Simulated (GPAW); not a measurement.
# 1T-SnSSe monolayer in an electric field

Wanted: the out-of-plane polarisability of 1T-SnSSe monolayer.

Calculated with GPAW 26.7.0; GPAW, PAW setups; layer in a repeated cell with vacuum, relaxation of atoms and in-plane cell, in the first sound run; inputs show where later runs differ.

## 1. The starting structure

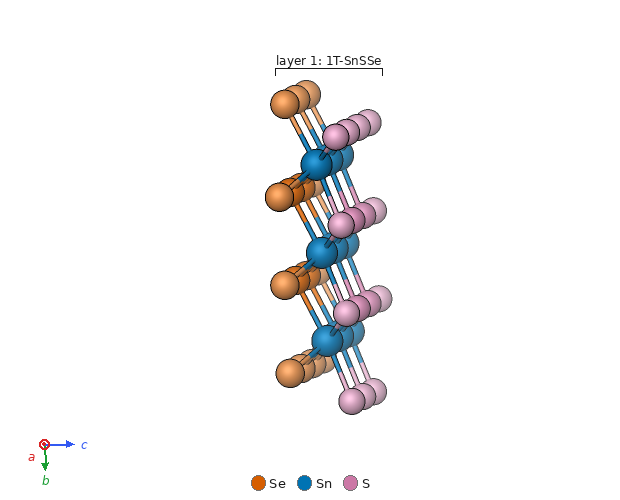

Start, viewed from the side, with the c axis across the page; selenium orange, tin blue, sulfur pink. 2×2×1 cells are drawn. Some periodic images of atoms are drawn too.

The cell holds 3 atoms: 1 Se, 1 Sn and 1 S. Cell: a = 3.785 Å, b = 3.785 Å, c = 18.048 Å, α = 90.0°, β = 90.0°, γ = 120.0°. Vacuum lies along c.

## 2. Relaxing the atoms

The atoms are relaxed first, since the surface dipole, and with it the work function, follows the positions of the outer layers.

run.py reads:

```python
import json
import numpy as np
from ase import Atoms
from ase.filters import FrechetCellFilter
from ase.optimize import BFGS
from gpaw import GPAW, PW

slab = Atoms(
    ['Se', 'Sn', 'S'],
    positions=[
        [1.89250, 1.09264, 8.00000],
        [0.00000, 0.00000, 9.15344],
        [-0.00000, 2.18527, 10.04787]],
    cell=[[3.785, 0.0, 0.0], [-1.8925, 3.27791, 0.0], [0.0, 0.0, 18.0479]],
    pbc=[True, True, True])

slab.calc = GPAW(mode=PW(600), xc='PBE', kpts={'size': (9, 9, 1), 'gamma': True},
                 occupations={'name': 'fermi-dirac', 'width': 0.05}, nbands='200%',
                 convergence={'density': 1e-05}, maxiter=200,
                 symmetry={'tolerance': 1e-3}, txt='slab.txt')
result = {}
# The in-plane cell is free; stress needs a cell that repeats along all three vectors
path = []
opt = BFGS(FrechetCellFilter(slab, mask=[1, 1, 0, 0, 0, 1]), maxstep=0.2)
opt.attach(lambda: path.append((slab.get_potential_energy(), slab.positions.tolist(), slab.get_forces().tolist())))
result['relaxed'] = bool(opt.run(fmax=0.02, steps=45))
result['path'] = path
result['cell'] = slab.cell.tolist()
print('in-plane lattice', slab.cell.cellpar().round(4)[[0, 1, 5]])
energy = slab.get_potential_energy()
fermi = slab.calc.get_fermi_level()
v = slab.calc.get_electrostatic_potential().mean((0, 1)) - fermi
n = slab.calc.get_pseudo_density().mean((0, 1))
L = slab.cell[2, 2]
z = np.arange(len(v)) * L / len(v)
low, high = slab.positions[:, 2].min(), slab.positions[:, 2].max()
below, above = np.interp([low - 5.8, high + 5.8], z, v)
slopes = [np.interp(x, z, np.gradient(v, z)) for x in (low - 5.8, high + 5.8)]
eps = np.array([[slab.calc.get_eigenvalues(k, s) for k in range(len(slab.calc.get_ibz_k_points()))]
                for s in range(slab.calc.get_number_of_spins())]) - fermi
top, bottom = eps[eps < 0].max(), eps[eps > 0].min()
dipole = slab.get_dipole_moment()[2]
print(f'energy {energy:.4f} eV, Fermi level {fermi:.4f} eV, dipole {dipole:.5f} e A')
print(f'potential 5.8 A off the faces, from the Fermi level: lower {below:.4f} eV, upper {above:.4f} eV')
print(f'slope of the potential there: lower {slopes[0]:.5f}, upper {slopes[1]:.5f} eV/A')
print(f'nearest levels on the mesh: {top:.4f} and {bottom:.4f} eV')
print('magnetic moment', round(slab.get_magnetic_moment(), 3))
result.update(energy=energy, fermi=fermi, dipole=dipole, below=below, above=above, slopes=slopes, edges=[top, bottom],
              z=z.tolist(), v=v.tolist(), n=n.tolist(), positions=slab.positions.tolist(),
              forces=slab.get_forces(apply_constraint=False).tolist(), moments=slab.get_magnetic_moments().tolist())
json.dump(result, open('result.json', 'w'))
```

On the command line:

```bash
$ OMP_NUM_THREADS=1 OPENBLAS_NUM_THREADS=1 python run.py
```

Log:

```text
Step          Energy          fmax
BFGS:    0      -10.023617        5.205876
BFGS:    1      -11.199655        3.625857
BFGS:    2      -12.161005        1.676422
BFGS:    3      -12.313116        0.986805
BFGS:    4      -12.374845        0.921521
BFGS:    5      -12.440333        1.104988
BFGS:    6      -12.533251        1.078844
BFGS:    7      -12.622398        0.737424
BFGS:    8      -12.696544        0.413280
BFGS:    9      -12.704885        0.190312
BFGS:   10      -12.705721        0.111110
BFGS:   11      -12.706190        0.003885
in-plane lattice [  3.7808   3.7808 120.    ]
energy -12.7062 eV, Fermi level -2.0919 eV, dipole -0.03154 e A
potential 5.8 A off the faces, from the Fermi level: lower 5.6771 eV, upper 5.7635 eV
slope of the potential there: lower -0.02558, upper -0.02558 eV/A
nearest levels on the mesh: -0.5234 and 0.5176 eV
magnetic moment 0.0
```

Run time: 8.7 min. Hardware: 1 thread of Arm Neoverse V2, shared host; peak memory 0.45 GiB.

This step gave:

* dipole along the normal: -0.03154 e·Å
* levels nearest the Fermi level on the mesh: -0.5234, 0.5176 eV from the Fermi level

Table of electrostatic potential energy of an electron (without an applied field's), less the Fermi level, planar mean by z:

```
z (Å)  electrostatic potential energy of an electron (without an applied field's), less the Fermi level, planar mean (eV)
    0                                                                                                                5.72
    2                                                                                                                5.67
    4                                                                                                                5.62
    6                                                                                                                5.09
    8                                                                                                               -5.96
   10                                                                                                               -5.04
   12                                                                                                                5.42
   14                                                                                                                5.82
   16                                                                                                                5.77
```

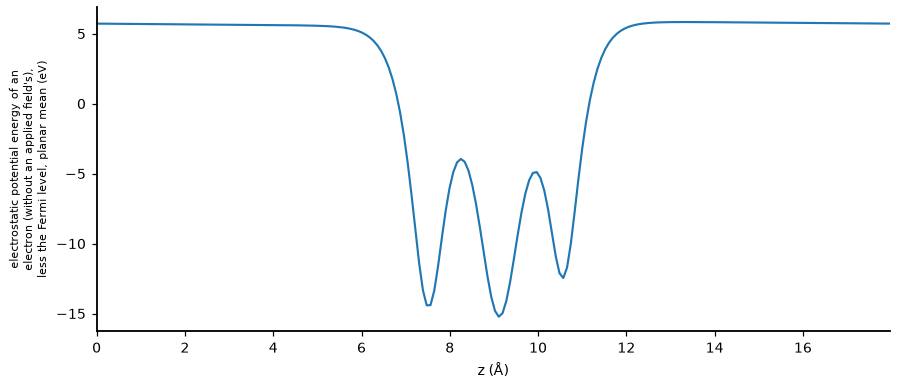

Electrostatic potential energy of an electron (without an applied field's), less the Fermi level, planar mean, plotted against z.

Pseudo valence density, planar mean against z:

```
z (Å)  pseudo valence density, planar mean (e/Å³)
    4                                      6.2e-5
    5                                     0.00119
    6                                      0.0237
    7                                       0.276
    8                                       0.360
    9                                        1.06
   10                                       0.375
   11                                       0.285
   12                                      0.0247
   13                                     0.00111
   14                                      5.3e-5
```

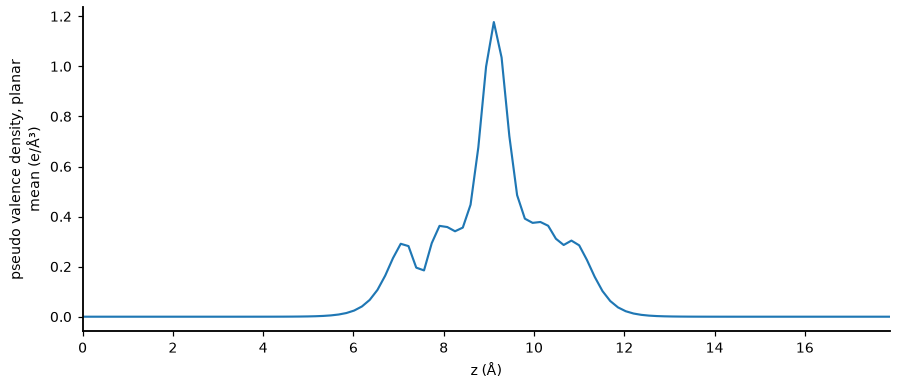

Pseudo valence density, planar mean against z.

The relaxation lowered the energy of the cell by 2.68 eV (energies extrapolated to zero smearing; the optimiser's log prints free energies). The largest force left on a free atom is 0.0039 eV/Å.

## 3. The slab's potential

With the geometry fixed, the planar mean of the potential gives the vacuum level on each side.

This step: GPAW, PAW setups; slab in vacuum (GPAW 26.7.0).

The cell differs from the one that the last finished run ended in (c 18.048 → 19.070 Å).

run.py, as its differences from that of step 2:

```diff
@@ -3,4 +3,2 @@
 from ase import Atoms
-from ase.filters import FrechetCellFilter
-from ase.optimize import BFGS
 from gpaw import GPAW, PW
@@ -10,21 +8,14 @@
     positions=[
-        [1.89250, 1.09264, 8.00000],
-        [0.00000, 0.00000, 9.15344],
-        [-0.00000, 2.18527, 10.04787]],
-    cell=[[3.785, 0.0, 0.0], [-1.8925, 3.27791, 0.0], [0.0, 0.0, 18.0479]],
-    pbc=[True, True, True])
+        [1.89039, 1.09142, 8.00000],
+        [0.00000, -0.00000, 9.61268],
+        [-0.00000, 2.18283, 11.06959]],
+    cell=[[3.78077, -0.0, 0.0], [-1.89039, 3.27425, 0.0], [0.0, 0.0, 19.0696]],
+    pbc=[True, True, False])
 
-slab.calc = GPAW(mode=PW(600), xc='PBE', kpts={'size': (9, 9, 1), 'gamma': True},
+slab.calc = GPAW(mode=PW(400), xc='PBE', kpts={'size': (9, 9, 1), 'gamma': True},
                  occupations={'name': 'fermi-dirac', 'width': 0.05}, nbands='200%',
                  convergence={'density': 1e-05}, maxiter=200,
+                 poissonsolver={'dipolelayer': 'xy'},
                  symmetry={'tolerance': 1e-3}, txt='slab.txt')
 result = {}
-# The in-plane cell is free; stress needs a cell that repeats along all three vectors
-path = []
-opt = BFGS(FrechetCellFilter(slab, mask=[1, 1, 0, 0, 0, 1]), maxstep=0.2)
-opt.attach(lambda: path.append((slab.get_potential_energy(), slab.positions.tolist(), slab.get_forces().tolist())))
-result['relaxed'] = bool(opt.run(fmax=0.02, steps=45))
-result['path'] = path
-result['cell'] = slab.cell.tolist()
-print('in-plane lattice', slab.cell.cellpar().round(4)[[0, 1, 5]])
 energy = slab.get_potential_energy()
```

Log:

```text
energy -12.5563 eV, Fermi level -2.2905 eV, dipole -0.02286 e A
potential 5.8 A off the faces, from the Fermi level: lower 5.5591 eV, upper 5.8923 eV
slope of the potential there: lower -0.00004, upper 0.00002 eV/A
nearest levels on the mesh: -0.5228 and 0.5168 eV
magnetic moment 0.0
```

Elapsed: 23 s, on 1 thread; peak memory 0.2 GiB.

Numbers from this step:

| Item | Value |
| --- | --- |
| dipole along the normal | -0.02286 e·Å |
| levels nearest the Fermi level on the mesh | -0.5228, 0.5168 eV from the Fermi level |
| upper work function | 5.892 eV |
| lower work function | 5.559 eV |
| upper ionisation energy | 6.415 eV |

Electrostatic potential energy of an electron (without an applied field's), less the Fermi level, planar mean against z:

```
z (Å)  electrostatic potential energy of an electron (without an applied field's), less the Fermi level, planar mean (eV)
    0                                                                                                                5.73
    1                                                                                                                5.56
    2                                                                                                                5.56
    3                                                                                                                5.56
    4                                                                                                                5.56
    5                                                                                                                5.55
    6                                                                                                                5.45
    7                                                                                                                3.40
    8                                                                                                               -14.3
    9                                                                                                               -5.78
   10                                                                                                               -10.0
   11                                                                                                               -12.2
   12                                                                                                                3.79
   13                                                                                                                5.80
   14                                                                                                                5.89
   15                                                                                                                5.89
   16                                                                                                                5.89
   17                                                                                                                5.89
   18                                                                                                                5.89
```

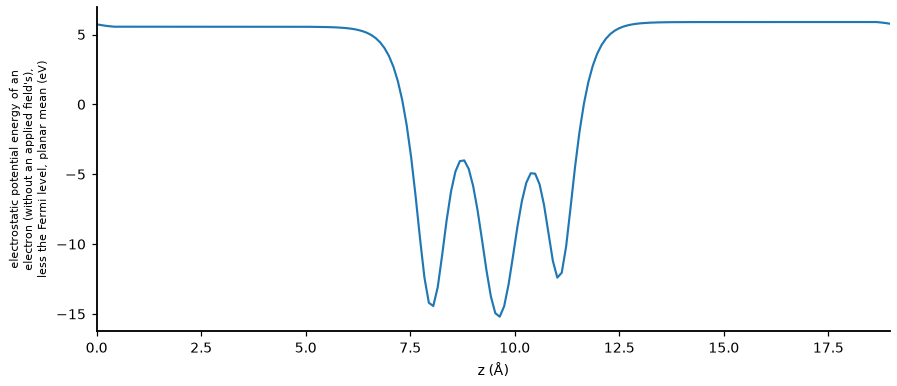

Electrostatic potential energy of an electron (without an applied field's), less the Fermi level, planar mean against z.

Pseudo valence density, planar mean against z:

```
z (Å)  pseudo valence density, planar mean (e/Å³)
    4                                      1.3e-5
    5                                      2.9e-4
    6                                     0.00561
    7                                       0.101
    8                                       0.192
    9                                       0.408
   10                                       0.651
   11                                       0.305
   12                                       0.108
   13                                     0.00517
   14                                      2.3e-4
   15                                      1.1e-5
```

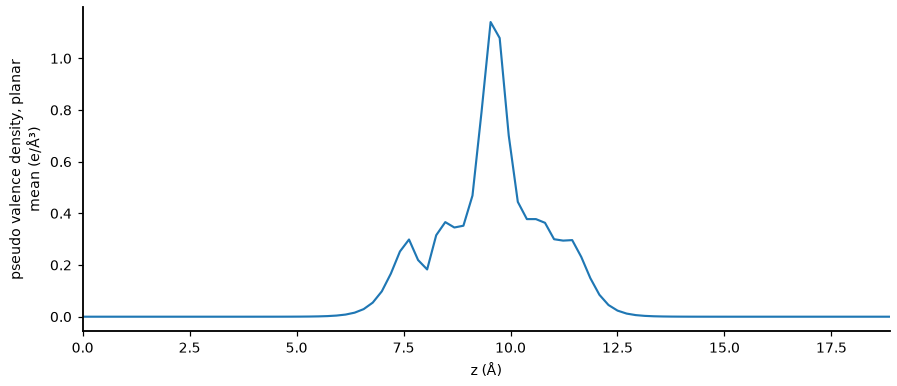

Pseudo valence density, planar mean against z.

The layer is gapped, so the Fermi level lies somewhere inside the gap, set by smearing and numerics, and these work functions are no property of the material; the band edges below the vacuum level are. The potential is flat to 3.8e-5 eV/Å where it is read, so the vacuum is wide enough.

## 4. Field on

A uniform field along the normal polarises the slab; the atoms stay fixed, so this is the electronic response alone.

run.py, as its differences from that of step 3:

```diff
@@ -4,2 +4,3 @@
 from gpaw import GPAW, PW
+from gpaw.external import ConstantElectricField
 
@@ -18,2 +19,3 @@
                  poissonsolver={'dipolelayer': 'xy'},
+                 external=ConstantElectricField(-0.2, [0, 0, 1]),
                  symmetry={'tolerance': 1e-3}, txt='slab.txt')
```

Log:

```text
energy -12.5677 eV, Fermi level -2.2757 eV, dipole -0.09148 e A
potential 5.8 A off the faces, from the Fermi level: lower 5.0390 eV, upper 6.3766 eV
slope of the potential there: lower -0.00004, upper 0.00005 eV/A
nearest levels on the mesh: -0.5142 and 0.5110 eV
magnetic moment 0.0
```

Wall time 71 s (1 thread); peak memory 0.3 GiB.

This step gave:

```yaml
dipole_along_the_normal: -0.09148 e·Å
levels_nearest_the_fermi_level_on_the_mesh: -0.5142, 0.5110 eV from the Fermi level
potential_below_the_slab_the_applied_field_s_own_ramp_left_out: 5.039 eV from the Fermi level
potential_above_the_slab_the_applied_field_s_own_ramp_left_out: 6.377 eV from the Fermi level
```

Electrostatic potential energy of an electron (without an applied field's), less the Fermi level, planar mean against z:

```
z (Å)  electrostatic potential energy of an electron (without an applied field's), less the Fermi level, planar mean (eV)
    0                                                                                                                5.71
    1                                                                                                                5.04
    2                                                                                                                5.04
    3                                                                                                                5.04
    4                                                                                                                5.04
    5                                                                                                                5.03
    6                                                                                                                4.94
    7                                                                                                                2.94
    8                                                                                                               -14.6
    9                                                                                                               -5.88
   10                                                                                                               -9.95
   11                                                                                                               -11.9
   12                                                                                                                4.22
   13                                                                                                                6.27
   14                                                                                                                6.37
   15                                                                                                                6.38
   16                                                                                                                6.38
   17                                                                                                                6.38
   18                                                                                                                6.38
```

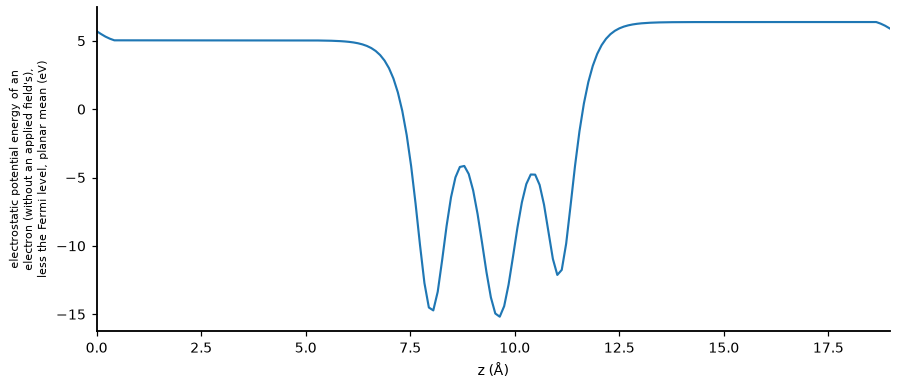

Electrostatic potential energy of an electron (without an applied field's), less the Fermi level, planar mean against z.

Force by atom:

```
atom  x (eV/Å)  y (eV/Å)  z (eV/Å)    size
 Se1    0.0000    0.0000    0.0159  0.0159
 Sn2    0.0000    0.0000   -0.0558  0.0558
  S3    0.0000    0.0000    0.0400  0.0400
```

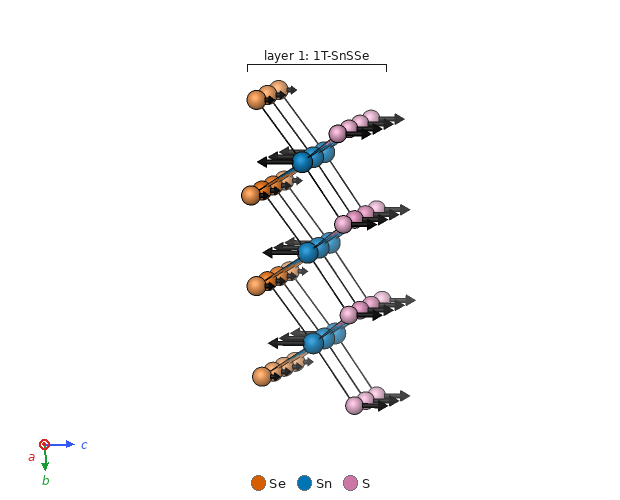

Force as arrows, the longest 0.0558 eV/Å. 2×2×1 cells are drawn. Some periodic images of atoms are drawn too.

The dipole is now -0.0915 e Å, against -0.023 in the run without a field.

## 5. Field on

run.py, as its differences from that of step 4:

```diff
@@ -19,3 +19,3 @@
                  poissonsolver={'dipolelayer': 'xy'},
-                 external=ConstantElectricField(-0.2, [0, 0, 1]),
+                 external=ConstantElectricField(-0.1, [0, 0, 1]),
                  symmetry={'tolerance': 1e-3}, txt='slab.txt')
```

Log:

```text
energy -12.5603 eV, Fermi level -2.2828 eV, dipole -0.05714 e A
potential 5.8 A off the faces, from the Fermi level: lower 5.2985 eV, upper 6.1340 eV
slope of the potential there: lower -0.00005, upper 0.00005 eV/A
nearest levels on the mesh: -0.5185 and 0.5139 eV
magnetic moment 0.0
```

Run time: 71 s. Hardware: 1 thread; peak memory 0.3 GiB.

This step gave:

| Item | Value |
| --- | --- |
| dipole along the normal | -0.05714 e·Å |
| levels nearest the Fermi level on the mesh | -0.5185, 0.5139 eV from the Fermi level |
| potential below the slab, the applied field's own ramp left out | 5.298 eV from the Fermi level |
| potential above the slab, the applied field's own ramp left out | 6.134 eV from the Fermi level |

The electrostatic potential energy of an electron (without an applied field's), less the Fermi level, planar mean by z:

```
z (Å)  electrostatic potential energy of an electron (without an applied field's), less the Fermi level, planar mean (eV)
    0                                                                                                                5.72
    1                                                                                                                5.30
    2                                                                                                                5.30
    3                                                                                                                5.30
    4                                                                                                                5.30
    5                                                                                                                5.29
    6                                                                                                                5.19
    7                                                                                                                3.17
    8                                                                                                               -14.5
    9                                                                                                               -5.83
   10                                                                                                               -9.99
   11                                                                                                               -12.1
   12                                                                                                                4.00
   13                                                                                                                6.03
   14                                                                                                                6.13
   15                                                                                                                6.13
   16                                                                                                                6.13
   17                                                                                                                6.13
   18                                                                                                                6.13
```

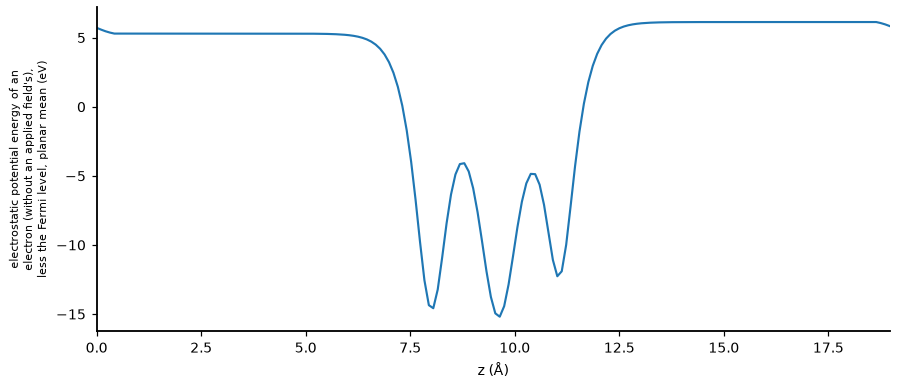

Electrostatic potential energy of an electron (without an applied field's), less the Fermi level, planar mean, plotted against z.

The dipole is now -0.0571 e Å, against -0.023 in the run without a field.

(Part 1 of 2 ends here.)

[Logs are printed without paths, hosts, clocks, repeated set-up lines and the standing remarks that a program may print on its own settings, such as how far it seeks lower states.]

[Hosts, paths, dates, database ids (printed as entryN), source tags and the programs' standing remarks are cut or masked in the printed files.]
